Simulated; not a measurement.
# Short-range order in amorphous silicon

Amorphous silicon at 2.34 g/cm³. The cell comes from a melt at 2500 K, run with the modified Tersoff potential of Kumagai and co-workers (2007) and cooled to 300 K at 20 K/ps. After that the atoms were relaxed with PBE in the fixed cell. g(r) compares the number of pairs at each distance with that of a uniform spread of atoms; distances are smeared by 0.05 Å.

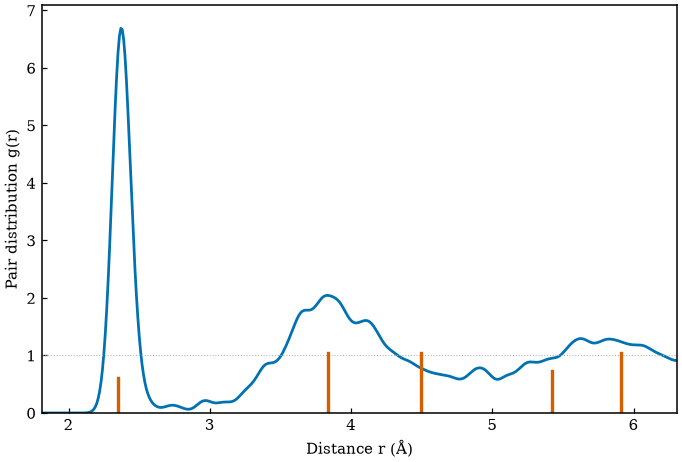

g(r) of Si–Si peaks at 2.4 Å. Counted to 2.8 Å, a Si atom has 4.1 Si neighbours on average, and 0.1 Å less makes that 4.0. Bars mark the neighbour shells that the diamond structure has at this density, taller where they hold more atoms. The second peak, at 3.8 Å, stands near the second shell but is broad; the third shell, at 4.5 Å, has no peak of its own. The curves end at 6.3 Å, half the width of the periodic box.

Unless a measurement is named, the values are calculated.

Measured cost: 5.2 min on 4 threads of Arm Neoverse V1, shared host (relaxation of atoms, PBE, Si, 101 atoms, k-mesh 1×1×1, cutoff 420 eV).
